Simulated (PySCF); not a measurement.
C5H11ClOSi2

The calculation's input:

```
{"job": {"kind": "nmr", "xc": "PBE0", "basis": "pcSseg-1"}, "charge": 0, "multiplicity": 1}
C      2.363076    -0.278495    -0.735103
C      1.376052    -0.917635     0.243095
C      0.269279     0.036709     0.592075
C      0.498536     1.043061     1.610653
O     -0.289473     1.883957     1.952355
Cl     2.064178     1.021293     2.421082
C     -0.944072     0.064764     0.000591
Si    -1.399020    -1.189736    -1.345495
Si    -2.228037     1.368807     0.538866
H      3.141465    -0.990116    -0.999273
H      2.831850     0.595189    -0.289505
H      1.850434     0.030360    -1.643348
H      1.908931    -1.215118     1.147630
H      0.949109    -1.812820    -0.210350
H     -1.462850    -2.520004    -0.730281
H     -2.694841    -0.839238    -1.917462
H     -0.390115    -1.182060    -2.409156
H     -3.400577     1.058778    -0.302413
H     -1.798490     2.709077     0.156497
H     -2.650584     1.143905     1.916507
```

Launched as:

```sh
OMP_NUM_THREADS=1 python probes_run.py task.json out
```

Geometry: GFN2-xTB.

These are results of PBE0/pcSseg-1, SCF density, gas phase, non-relativistic in PySCF, not measurements.

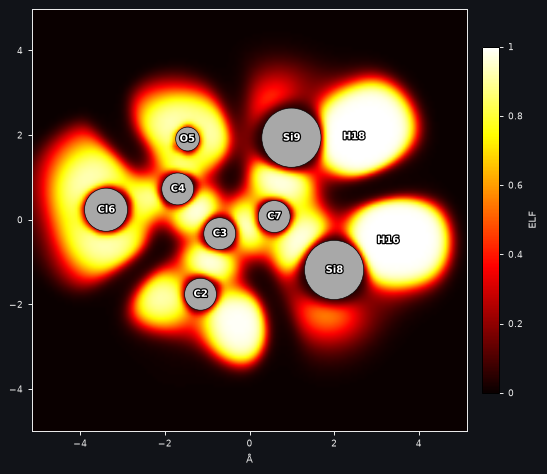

Figure 1. ELF on the plane of atoms O5, C4 and Cl6. Grey discs cover the atomic cores.

What does the map show?

- The section cuts through C, O, Cl, Si and H sites.
- C–O (1.20 Å): the ELF peaks at about 0.85 between the atoms (a multiple bond).
- C–C (1.35 Å): the ELF peaks at about 0.95 between the atoms: localised, covalent bonding.
- C–Cl (1.76 Å): the ELF peaks at about 0.90 between the atoms: a shared electron pair.
- C–Si (1.90 Å): the ELF peaks at about 0.95 between the atoms (a covalent bond).
- C–C (1.45 Å): the ELF peaks at about 0.95 between the atoms; a covalent bond.
- The ELF also peaks beside Cl6 and O5, away from the bonds: lone-pair regions.

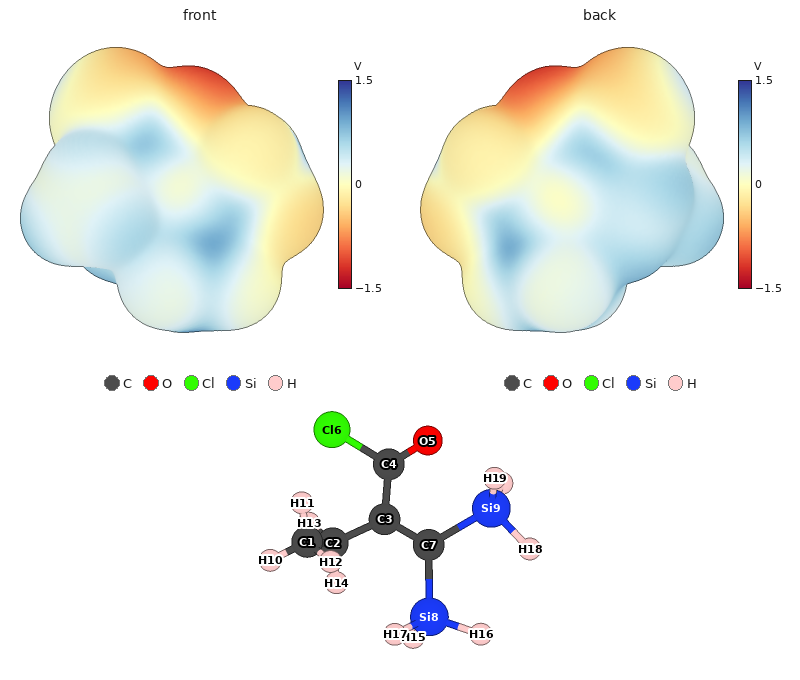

Figure 2. The electrostatic potential painted on the density surface at 0.001 e/bohr³, seen from the front and from behind; the colour scale runs from red (negative) to blue (positive). The bare structure is drawn below in the same view.

Where is the surface potential most negative and most positive?

The most negative region (about −1.1 V, or −25 kcal/mol for a unit charge) lies over O5, the most positive (about +0.9 V, or +21 kcal/mol for a unit charge) over Si8. Cl6 shows a σ-hole: about +0.3 V, or +7 kcal/mol for a unit charge at the tip opposite its bond, against about −0.2 V on its flanks. O5 is a likely acceptor of a hydrogen bond.

What dipole moment does the calculation give?

Its dipole moment is 2.81 D.

Run time: the PBE0/pcSseg-1 NMR shielding run behind this (20 atoms in its input) took 66 s (wall time) on one thread of Arm Neoverse V1, with a peak memory of 1 GiB. The host was shared, so the time is rough.
